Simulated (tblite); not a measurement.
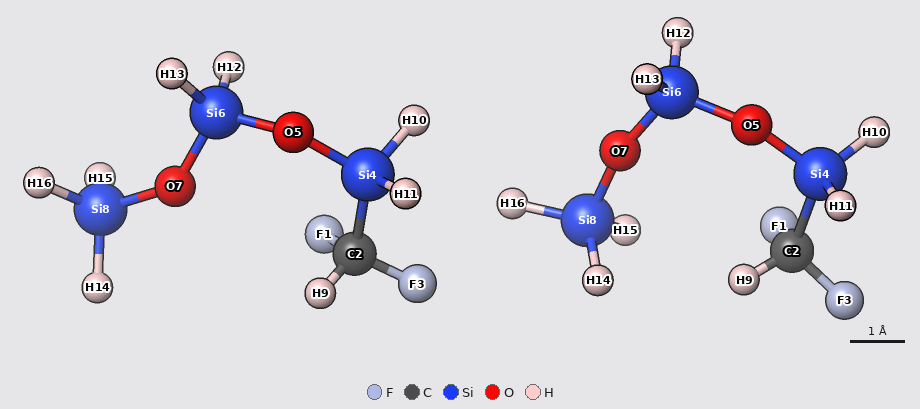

Two geometries of CH8F2O2Si3, drawn at one scale. One is the start of a relaxation, the other its converged end. The picture is a ball-and-stick view, seen at a tilt.

The calculation used GFN2-xTB geometry optimisation, gas phase (tblite 0.8.0). 

Q: Which geometry has the lower energy?

A: The right one is the relaxed one. The largest move after the best rigid fit is that of H15, 1.58 Å. Largest moves by element: H 1.58 Å, O 0.73 Å, F 0.70 Å, Si 0.55 Å, C 0.48 Å. Near-neighbour distances that change, for instance: C2–Si4 1.845 → 1.937 Å, Si4–O5 1.676 → 1.605 Å, Si6–O7 1.657 → 1.607 Å, Si6–H13 1.491 → 1.454 Å. Among the angles between lasting bonds that change: Si6–O7–Si8 137.8° → 164.7°, Si4–O5–Si6 136.2° → 159.7°, H10–Si4–H11 105.0° → 116.9°. Among other motions, groups turn about O5–Si6 by about 35°, Si4–O5 by about 25°. After 194 geometry steps the energy has fallen by 51.1 kJ/mol. The run took 1.5 s on 1 thread of Arm Neoverse V2 (shared host).
